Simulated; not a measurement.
The calculation's input:

```
crystal:
  periodic: [false, false, false]
  atoms:
    - { symbol: C, position_ang: [-0.69933, 0.25609, -1.01139] }
    - { symbol: C, position_ang: [-0.01438, -0.3137, 0.19511] }
    - { symbol: "N", position_ang: [-0.27213, -1.49616, 0.55373] }
    - { symbol: "N", position_ang: [0.82369, 0.55884, 0.84227] }
    - { symbol: H, position_ang: [-1.36393, -0.49299, -1.42803] }
    - { symbol: H, position_ang: [-1.27496, 1.13648, -0.73091] }
    - { symbol: H, position_ang: [0.03561, 0.54496, -1.76153] }
    - { symbol: H, position_ang: [-0.94495, -1.98314, -0.0342] }
    - { symbol: H, position_ang: [1.42611, 0.20747, 1.56805] }
    - { symbol: H, position_ang: [1.11282, 1.40738, 0.38866] }
basis:
  gaussian: { orbitals: def2-SVP }
hamiltonian:
  xc: pbe0
  dispersion: d4
relax:
  f_tol: 0.015
  max_steps: 40
output:
  orbitals: {}
```

Launched as:

```sh
dft run input.yaml --threads 1 --pin off --max-ram 2048MiB --backend cpu --events-out ev --progress --plain --runs-dir out
```

The fields are those of the relaxed geometry.

These are results of RKS PBE0-D4/def2-SVP, not measurements.

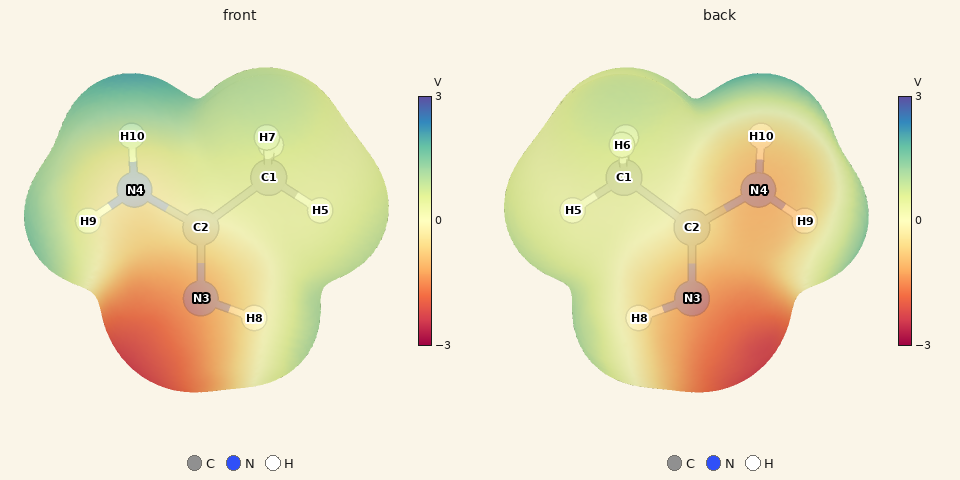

C2H6N2 (SMILES CC(=N)N). The molecular electrostatic potential painted on the density surface at 0.002 e/bohr³, seen from the front and from behind; red is negative and blue positive.

Question: Where is the surface potential most negative and most positive?

Answer: The most negative region (about −2.3 V) lies over N3, the most positive (about +2.0 V) over H10. N3 is a likely acceptor of a hydrogen bond.

Run time: the PBE0-D4/def2-SVP relaxation behind this (10 atoms in its input) needed 20 s of wall time on one thread of Arm Neoverse V2. The host was shared, and the program was a development build.
